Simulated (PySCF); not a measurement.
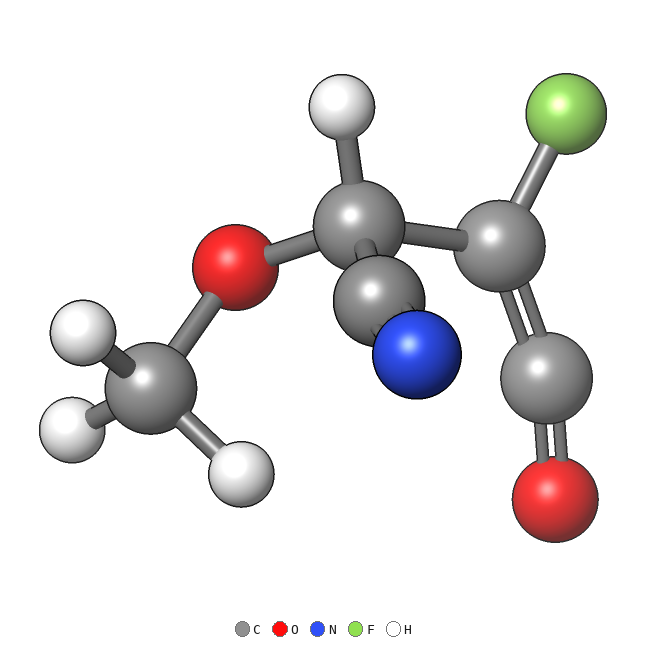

Geometry: a frame of a GFN2-xTB molecular-dynamics simulation, not a minimum. Properties computed with PBE0/pcSseg-1, gas phase (PySCF 2.14.0).

Predict the main results.

The species is C₅H₄FNO₂ (`CO[C@@H](C#N)C(F)=C=O`).
- dipole moment: 2.27 D
- HOMO energy (Kohn–Sham orbital): −7.13 eV
- LUMO energy (Kohn–Sham orbital): −2.76 eV
- HOMO–LUMO gap: 4.36 eV

Run time: the PBE0/pcSseg-1 NMR shielding run behind this (13 atoms in its input) took 58 s on one thread (processor not recorded).
